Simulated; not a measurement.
# From PBEsol to G0W0: Ge2H (hydrogen-terminated (111) film, 4 layers)

Aim: the quasiparticle gap of Ge2H (hydrogen-terminated (111) film, 4 layers), starting from PBEsol.

Method: PBEsol, then G0W0 on it, plane waves, PAW.

## Step 1: The structure

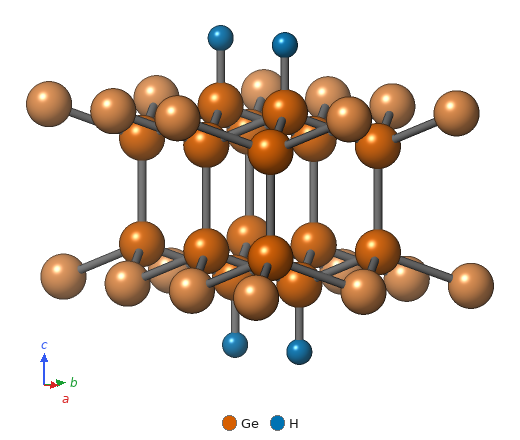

The starting structure, seen from the side, with the c axis up (germanium orange, hydrogen blue). 2×1×1 cells are drawn. Some periodic images of atoms are drawn too.

The cell holds 6 atoms: 4 Ge and 2 H. Its edges and angles: a = 4.001 Å, b = 4.001 Å, c = 41.600 Å, α = 90.0°, β = 90.0°, γ = 120.0°. It derives from Ge. Vacuum lies along c.

The start is a generated structure, not a measured one. The Coulomb interaction is cut off across the vacuum.

## Step 2: Relaxation

Gaps follow bond lengths, so the structure is brought to rest first.

This step: DFT, PBEsol, plane waves, PAW; PAW set soft_1.

The input, input.yaml:

```yaml
crystal:
  lattice:
    - [4.000810168, 0.0, 0.0]
    - [-2.000405084, 3.4648032412, 0.0]
    - [0.0, 0.0, 41.6]
  atoms:
    - { symbol: Ge, position: [0.333333333, 0.666666667, 0.4509217575] }
    - { symbol: Ge, position: [0.0, 0.0, 0.4705530541] }
    - { symbol: Ge, position: [0.0, 0.0, 0.5294469459] }
    - { symbol: Ge, position: [0.666666667, 0.333333333, 0.5490782425] }
    - { symbol: H, position: [0.333333333, 0.666666667, 0.4136621424] }
    - { symbol: H, position: [0.666666667, 0.333333333, 0.5863378576] }
  periodic: [true, true, false]
kpoints:
  mp_grid: { grid: [6, 6, 1] }
hamiltonian:
  xc: pbesol
  pseudopotentials: { kind: paw, paw: { folder: soft_1 }, xc_functional: pbe }
scf:
  occupations: { method: fermi_dirac, width: 0.02 }
relax:
  f_tol: 0.02
  max_steps: 100
```

Started as:

```bash
$ dft run input.yaml --threads 3 --pin off --max-ram 92160MiB --backend cuda --events-out ev --progress --plain --runs-dir out --devices 1 --max-vram 13GiB
```

Numbers of over 12 decimals in the logs are rounded to 6 here.

What it wrote:

```text
GPUs: using 1 of 1 available (devices: 1).
Engine: dft, x86_64-unknown-linux-gnu
Pseudopotentials: kind: paw
Pseudopotential: Ge, paw, valence charge 14, recommended cutoff 420 eV (normal), soft_1/Ge.paw
Pseudopotential: H, paw, valence charge 1, recommended cutoff 420 eV (normal), soft_1/H.paw
Functional definition: PBEsol
  exchange = pbesol_x
  correlation = pbesol_c
device memory: the entry about to start is reckoned to put 4.5 GiB on a device that reports 41.7 GiB free (of which the cap on the GPU budget leaves the run 13.0 GiB)
GPU FFT provider: cuFFT
GPU libraries: cuBLAS 13.8.2, cuFFT 12.4.0, cuSOLVER 12.3.4
Crystal: 6 atoms, lattice volume = 576.660 Å³
Basis set: ecut = 420 eV, 11371 PW (Γ), exchange–correlation on 54×54×576 points (8 copies of the dense FFT grid, shifted against one another)
Bands: 35, of which v1, the nominal top of the filled ones, is band 29 counted from 1 (28 counted from 0)
Symmetry: 12 space group operations
Space group: P-3m1 (ITA 164), of the structure as read, at distance tolerance 8.3e-5 Å
k-points: 7 of 36
Non-local potential: Ge, projectors of the file, l = 0: 2, l = 1: 2, l = 2: 3, l = 3: 1
Non-local potential: H, projectors of the file, l = 0: 2, l = 1: 1
PAW form: soft (Blöchl's): semilocal exchange-correlation on the pseudo side does not see the compensation charge
PAW frozen core: Ge, regenerated for the run's functional, and the local potential with it (the file was generated under x = pbe(κ = 0.804, μ = 0.219515), c = pbe(β = 0.066725))
PAW one-centre angular grid: Ge, 590 points (default); XC on 64 Gauss nodes
PAW one-centre angular grid: H, 110 points (default); XC on 64 Gauss nodes
Initial density: superposition of atomic densities (neutral atoms: chi_scale 0, normalization atom)
Initial wavefunctions: pseudopotential atomic-orbital guess
GPU buffer pool allocated for 209952 grid points (all kernels)
GPU transforms: local potential and band sums: pruned to the plane-wave sphere, on 27×27×288
Functional: x = pbesol(κ = 0.804, μ = 0.123457), c = pbesol(β = 0.046)
SCF iter   1: F=—  HF=-17045.268874 eV  |F-HF|=—  |Δ(HF+E_count)|=         —  Δρ=2.09e-2  dr2=2.13e0  ethr=3.10e-3  ⟨swp⟩=12.6  Hψ=1330  notcnv=0
preconditioner: auto → Resta (q_TF=auto, 1.861 Å⁻¹)  ε∞=1.3  [insulator: Δε(μ)=0.837 eV  Ē_g=21.886 eV  σ=0.020 eV  W_gap=1.00  n_scr=54 (ndim 8)  ℏωp=11.8 eV  f_vac=0.774  D(μ)=0.00/eV (n_scr^D=0)  ε∞_Penn≈1.3  vacuum switching on, ρ_ref=3.5e-2 e/Å³]
SCF iter   2: F=—  HF=-17044.781085 eV  |F-HF|=—  |Δ(HF+E_count)|=   4.88e-1  Δρ=9.13e-3  dr2=3.92e-1  ethr=3.10e-3  ⟨swp⟩=3.0  Hψ=380  notcnv=0  defer=11
SCF iter   3: F=—  HF=-17044.699664 eV  |F-HF|=—  |Δ(HF+E_count)|=   8.14e-2  Δρ=1.25e-3  dr2=2.86e-2  ethr=6.75e-4  ⟨swp⟩=4.4  Hψ=395  notcnv=0  defer=11
SCF iter   4: F=—  HF=-17044.694545 eV  |F-HF|=—  |Δ(HF+E_count)|=   5.12e-3  Δρ=7.25e-4  dr2=6.50e-3  ethr=4.94e-5  ⟨swp⟩=4.3  Hψ=404  notcnv=0  defer=11
SCF iter   5: F=—  HF=-17044.693835 eV  |F-HF|=—  |Δ(HF+E_count)|=   7.10e-4  Δρ=2.31e-4  dr2=3.48e-4  ethr=1.12e-5  ⟨swp⟩=3.0  Hψ=363  notcnv=0  defer=11
SCF iter   6: F=—  HF=-17044.693829 eV  |F-HF|=—  |Δ(HF+E_count)|=   5.97e-6  Δρ=4.72e-5  dr2=1.97e-5  ethr=5.99e-7  ⟨swp⟩=3.3  Hψ=448  notcnv=0  defer=11
SCF iter   7: F=-17044.693831 eV  HF=-17044.693831 eV  |F-HF|=2.21e-7  |Δ(HF+E_count)|=   1.98e-6  Δρ=9.19e-6  dr2=4.44e-7  ethr=1.72e-8  ⟨swp⟩=6.0  Hψ=1005  notcnv=0
SCF 1 converged in 7 iterations: F = -17044.693831 eV  dr2 = 4.44e-7
  greatest PAW one-centre occupation: 0.998 electrons in one spin orbital (limit 2), on the Ge atom at site 3 (counted from 0), in its partial waves of l = 2
relax step   1: F+E_penalty+E_count = -17044.69383093 eV  Δ(F+E_penalty+E_count) = +0.000e0 eV  max|allowed force component| = 2.761e-1 eV/Å  Δτ_max = 0.0000 Å  (7 SCF iters, dr2 threshold 1.00e-5 eV, accepted)
[...]
relax step   2: F+E_penalty+E_count = -17044.70076876 eV  Δ(F+E_penalty+E_count) = -6.938e-3 eV  max|allowed force component| = 1.382e-1 eV/Å  Δτ_max = 0.0674 Å  (6 SCF iters, dr2 threshold 4.76e-6 eV, accepted)
[...]
relax step   3: F+E_penalty+E_count = -17044.70441817 eV  Δ(F+E_penalty+E_count) = -3.649e-3 eV  max|allowed force component| = 8.182e-3 eV/Å  Δτ_max = 0.0250 Å  (5 SCF iters, dr2 threshold 1.19e-6 eV, accepted)
[...]
relax step   4: F+E_penalty+E_count = -17044.70441839 eV  Δ(F+E_penalty+E_count) = -2.255e-7 eV  max|allowed force component| = 8.175e-3 eV/Å  Δτ_max = 0.0000 Å  (3 SCF iters, accepted)
SCF converged after 3 iterations
Free energy (F): -17044.704418 eV
Harris-Foulkes:  -17044.704418 eV  (|F-HF|=1.31e-8)
Internal energy: -17044.704418 eV  (E = F + TS)
E sigma→0 (E₀):  -17044.704418 eV
Fermi energy:    -4.179853 eV
--- Per-component energies (eV) ---
  E_band       = -1329.057447
  E_kinetic    = 396.965092
  E_local      = -191961.993941  (includes V_loc(G=0)·N_el)
  E_nonlocal   = 881.566789
  E_hartree    = 95404.912110
  E_xc         = -300.381583
  E_vxc        = -281.517083  (∫ρ·V_xc dr)
  E_paw        = -7893.924023  (= ΣΔE_a)
  E_vpaw       = -1173.926534  (= ΣTr[D̂ρ^β])
  E_aug_tail   = -0.001730  (compensation charges beyond the density's cutoff)
  E_ewald      = 86424.481115
  E_core_change = 3.671751  (= ΣΔE_core)
  E_smearing   = -0.000000  (= −TS)
  E_closure    = 0.000000  (closes the sum)
  Σ components = -17044.704418   (vs F -17044.704418, Δ=0.00e0)
--- Forces (eV/Å), atoms counted from 1 ---
  atom   1  Ge    -0.00000000     0.00000000     0.00084294
  atom   2  Ge     0.00000000    -0.00000000     0.00817508
  atom   3  Ge     0.00000000     0.00000000    -0.00817508
  atom   4  Ge    -0.00000000    -0.00000000    -0.00084294
  atom   5  H     -0.00000000    -0.00000000    -0.00296974
  atom   6  H      0.00000000     0.00000000     0.00296974
  max |Σ_I F_I| component: 1.85e-17 eV/Å
--- Relaxed structure (4 steps of the walk, 4 accepted, 0 SCFs on fresh bases) ---
  F+E_penalty+E_count = -17044.70441839 eV   max|allowed force component| = 8.175e-3 eV/Å
  cell:  # Å, volume = 576.6600 Å³
    - [4.000810, 0.0, 0.0]
    - [-2.000405, 3.464803, 0.0]
    - [0.0, 0.0, 41.6]
  atoms:
    - { symbol: Ge, position: [0.333333, 0.666667, 0.451954] }
    - { symbol: Ge, position: [1.3345294254330389e-19, 0, 0.470726] }
    - { symbol: Ge, position: [-1.3345294254330396e-19, 0, 0.529274] }
    - { symbol: Ge, position: [0.666667, 0.333333, 0.548046] }
    - { symbol: H, position: [0.333333, 0.666667, 0.414655] }
    - { symbol: H, position: [0.666667, 0.333333, 0.585345] }
```

Wall time 13 s (1 × NVIDIA H100 80GB HBM3 (shared by 6 runs) with 3 threads of AMD EPYC 7R13 (Zen 3), shared host); peak memory 1 GiB.

Step by step:

```csv
step,energy less that of the first step (eV),largest force component (eV/Å)
1,0.0000,0.2761
2,-0.0069,0.1382
3,-0.0106,0.0082
4,-0.0106,0.0082
```

The run keeps the 12 symmetry operations that it works with, so distortions that break them were not tested.

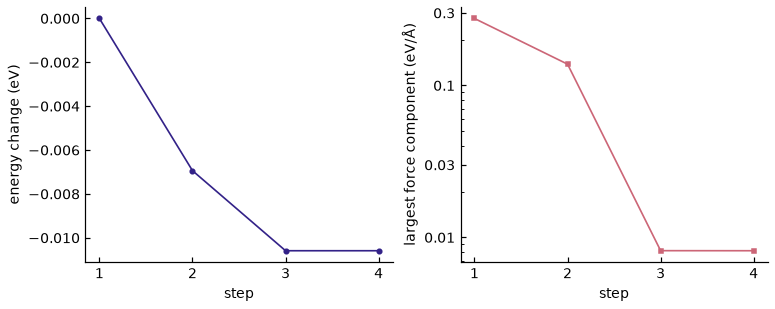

Energy and largest force along the relaxation.

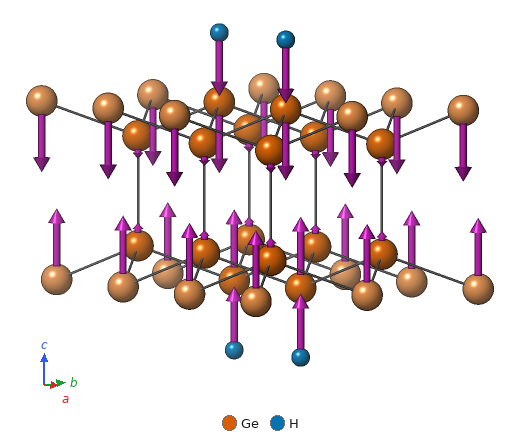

Displacements in the relaxation, exaggerated; the longest in the cell stands for 0.04 Å. 2×1×1 cells are drawn. Some periodic images of atoms are drawn too.

The atoms that moved most (Å):

```csv
atom,dx,dy,dz,length
Ge1,0.000,0.000,0.043,0.043
Ge4,0.000,0.000,-0.043,0.043
H6,0.000,0.000,-0.041,0.041
H5,0.000,0.000,0.041,0.041
Ge3,0.000,0.000,-0.007,0.007
Ge2,0.000,0.000,0.007,0.007
```

The relaxed structure:

```cif
data_structure
_symmetry_space_group_name_H-M 'P 1'
_symmetry_Int_Tables_number 1
_cell_length_a 4.0008
_cell_length_b 4.0008
_cell_length_c 41.6000
_cell_angle_alpha 90.000
_cell_angle_beta 90.000
_cell_angle_gamma 120.000
_cell_volume 576.66
loop_
_atom_site_label
_atom_site_type_symbol
_atom_site_fract_x
_atom_site_fract_y
_atom_site_fract_z
_atom_site_occupancy
Ge1 Ge 0.33333 0.66667 0.45195 1
Ge2 Ge 0.00000 0.00000 0.47073 1
Ge3 Ge 0.00000 0.00000 0.52927 1
Ge4 Ge 0.66667 0.33333 0.54805 1
H5 H 0.33333 0.66667 0.41465 1
H6 H 0.66667 0.33333 0.58535 1
```

## Step 3: The PBEsol band structure

The cheap functional maps the bands first; the places of the edges decide which points the dearer methods must see.

The cell differs from the one that the last finished run ended in (c 41.600 → 37.400 Å).

The input, input.yaml:

```yaml
crystal:
  lattice:
    - [4.000810168, 0.0, 0.0]
    - [-2.000405084, 3.4648032412, 0.0]
    - [0.0, 0.0, 37.4]
  atoms:
    - { symbol: Ge, position: [0.3333333333, 0.6666666667, 0.4465588869] }
    - { symbol: Ge, position: [0.0, 0.0, 0.4674390571] }
    - { symbol: Ge, position: [0.0, 0.0, 0.5325609429] }
    - { symbol: Ge, position: [0.6666666667, 0.3333333333, 0.5534411131] }
    - { symbol: H, position: [0.3333333333, 0.6666666667, 0.405070777] }
    - { symbol: H, position: [0.6666666667, 0.3333333333, 0.594929223] }
  periodic: [true, true, false]
kpoints:
  mp_grid: { grid: [6, 6, 1] }
  band_path:
    path:
      - [0, 0, 0]
      - [0.5, 0, 0]
      - [0.3333333333333, 0.3333333333333, 0]
      - [0, 0, 0]
    npoints: 10
hamiltonian:
  xc: pbesol
  pseudopotentials: { kind: paw, paw: { folder: soft_1 }, xc_functional: pbe }
scf:
  occupations: { method: fermi_dirac, width: 0.02 }
  n_extra_bands: 6
output:
  eigenvalues: true
  forces: true
  stress: true
  write_density: true
  write_potential: true
  elf: true
  volumetric_format: npy
```

What it wrote:

```text
[...]
GPUs: using 1 of 1 available (devices: 1).
[...]
GPU FFT provider: cuFFT
GPU libraries: cuBLAS 13.8.2, cuFFT 12.4.0, cuSOLVER 12.3.4
Crystal: 6 atoms, lattice volume = 518.440 Å³
Basis set: ecut = 420 eV, 10229 PW (Γ), exchange–correlation on 54×54×500 points (8 copies of the dense FFT grid, shifted against one another)
Bands: 35, of which v1, the nominal top of the filled ones, is band 29 counted from 1 (28 counted from 0)
Symmetry: 12 space group operations
[...]
k-points: 7 of 36
[...]
GPU buffer pool allocated for 182250 grid points (all kernels)
[...]
SCF iter   1: F=—  HF=-17045.284846 eV  |F-HF|=—  |Δ(HF+E_count)|=         —  Δρ=2.21e-2  dr2=2.15e0  ethr=3.10e-3  ⟨swp⟩=11.9  Hψ=1322  notcnv=0
[...]
SCF iter   8: F=-17044.704429 eV  HF=-17044.704429 eV  |F-HF|=1.26e-9  |Δ(HF+E_count)|=   1.32e-7  Δρ=2.99e-6  dr2=4.26e-8  ethr=1.72e-10  ⟨swp⟩=24.7  Hψ=2751  notcnv=0
SCF 1 converged in 8 iterations: F = -17044.704429 eV  dr2 = 4.26e-8
[...]
NSCF: frozen V_eff on 31 k-points
WARN: The output density's exchange-correlation potential varies sharply where the density is thin. Do not read a vacuum level from v_tot or v_xc, or from such a field of the output density. On a cell that repeats whose density bears no net charge and no dipole along the vacuum's axis use v_es (v_loc + v_h of the components); under efield.dipole_correction with no amplitude use v_es + v_field, which holds any externa [...]
SCF converged after 8 iterations
Free energy (F): -17044.704429 eV
[...]
Internal energy: -17044.704429 eV  (E = F + TS)
E sigma→0 (E₀):  -17044.704429 eV
Fermi energy:    -4.179676 eV
[...]
--- Forces (eV/Å), atoms counted from 1 ---
  atom   1  Ge     0.00000000    -0.00000000     0.00082660
  atom   2  Ge    -0.00000000     0.00000000     0.00823619
  atom   3  Ge    -0.00000000    -0.00000000    -0.00823619
  atom   4  Ge     0.00000000     0.00000000    -0.00082660
  atom   5  H      0.00000000     0.00000000    -0.00303679
  atom   6  H      0.00000000    -0.00000000     0.00303679
  max |Σ_I F_I| component: 1.82e-17 eV/Å
--- 2D stress c σ (N/m, compression-positive) ---
        0.192255       0.000000       0.000000
        0.000000       0.192255       0.000000
        0.000000       0.000000       0.000000
  P = ½ c Tr σ = 0.1923 N/m
--- Band table (eV; the first three rows and the last of 7) ---
  k-point 0: bands = [... 25 lower, -5.2810, -5.2810, -4.5421, -4.5421, -3.8312, -3.4837, -1.3400 (-1.3400°), -1.0520, ... 2 higher]
  k-point 1: bands = [... 25 lower, -6.6205, -6.1343, -5.8572, -5.0221, -2.4685, -2.4607, -1.2975 (-1.2975°), -0.7205 (-0.7205°), ... 2 higher]
  k-point 2: bands = [... 25 lower, -7.8785, -6.6173, -6.4704, -5.7405, -3.0474, -2.8085, -1.5373, -0.4945 (-0.4944°), ... 2 higher]
  k-point 6: bands = [... 25 lower, -8.6477, -7.6997, -7.6997, -6.7998, -1.4792, -1.4054, -1.4054, 1.0308, ... 2 higher]
  ° read free of the cell's end (the report's vacuum.weakly_bound_levels)
```

It took 18 s on 1 × NVIDIA H100 80GB HBM3 (shared by 6 runs) with 3 threads; peak memory 1.1 GiB.

This step gave:

| Property | Result |
| --- | --- |
| filled bands | 29 |
| gap | 0.7109 eV |
| valence top at | Γ |
| conduction bottom at | Γ |
| least direct gap | 0.7109 eV |
| cell height | 37.40 Å |
| thickness between outer atoms | 7.101 Å |
| ionisation potential (top face) | 4.542 eV |
| electron affinity (top face) | 3.831 eV |

The gap is direct, at Γ.

Electronic bands along the path, in eV, zero at the top of the highest nominally filled band:

```csv
point,band 26,band 27,band 28,band 29,band 30,band 31,band 32,band 33
Γ,-0.74,-0.74,0.00,0.00,0.71,1.06,3.20,3.49
M,-3.56,-2.37,-2.19,-1.48,1.38,1.55,2.41,3.99
K,-4.11,-3.16,-3.16,-2.26,3.06,3.14,3.14,5.57
Γ,-0.74,-0.74,0.00,0.00,0.71,1.06,3.20,3.49
```

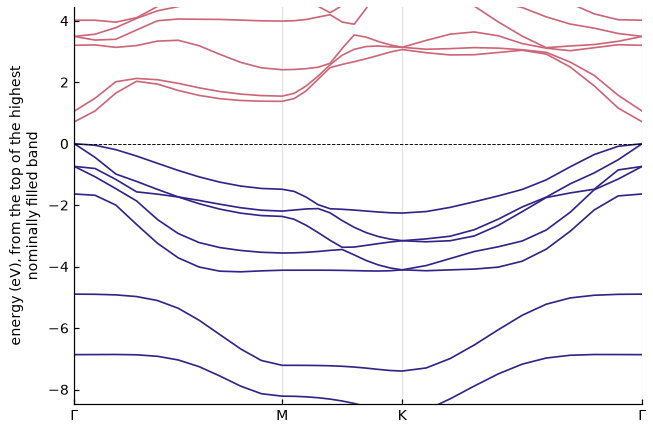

Electronic bands along the path; lines of filled and empty bands in two colours.

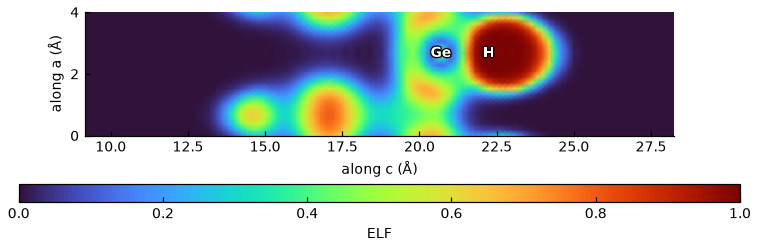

ELF in the ca plane at fractional y = 0.333, with atoms of Ge and H within 0.2 Å of it. It is the smooth field of the valence electrons, not physical close to the nuclei. The far vacuum is left out of the map.

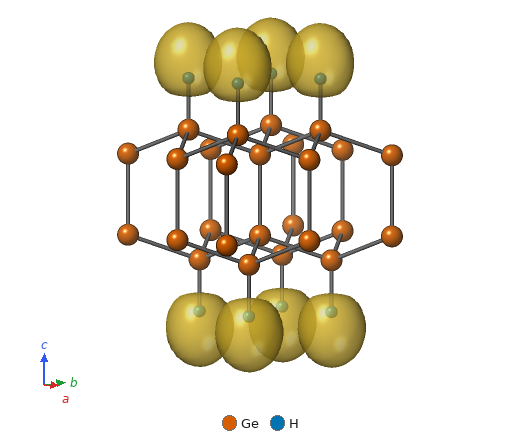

Surface of ELF = 0.85. 2×2×1 cells are drawn.

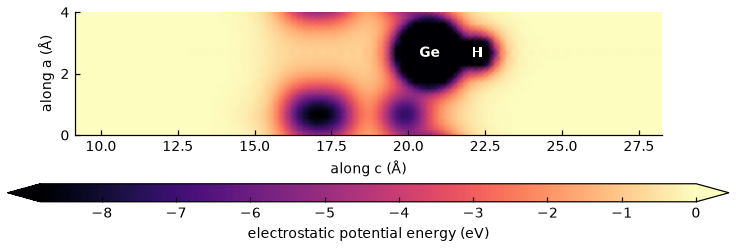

Electrostatic potential energy in the ca plane at fractional y = 0.333, with atoms of Ge and H within 0.2 Å of it. With pseudopotentials it is smooth inside the atoms' cores, unlike the true potential. The far vacuum is left out of the map.

[end of part 1 of 2]

[Paths, hosts, dates, memory and timing lines, banners, echoed tables and standing remarks are left out of the program output.]

[Logs are printed without paths, hosts, clocks, repeated set-up lines and the standing remarks that a program may print on its own settings, such as how far it seeks lower states.]

[Runs of the session that timed out or met a known fault of the program may be left out.]

[Cells called generated may have been cut or substituted from an entry of the Crystallography Open Database or the Materials Project.]

[Hosts, paths, dates, database ids (printed as entryN), source tags and the programs' standing remarks are cut or masked in the printed files.]
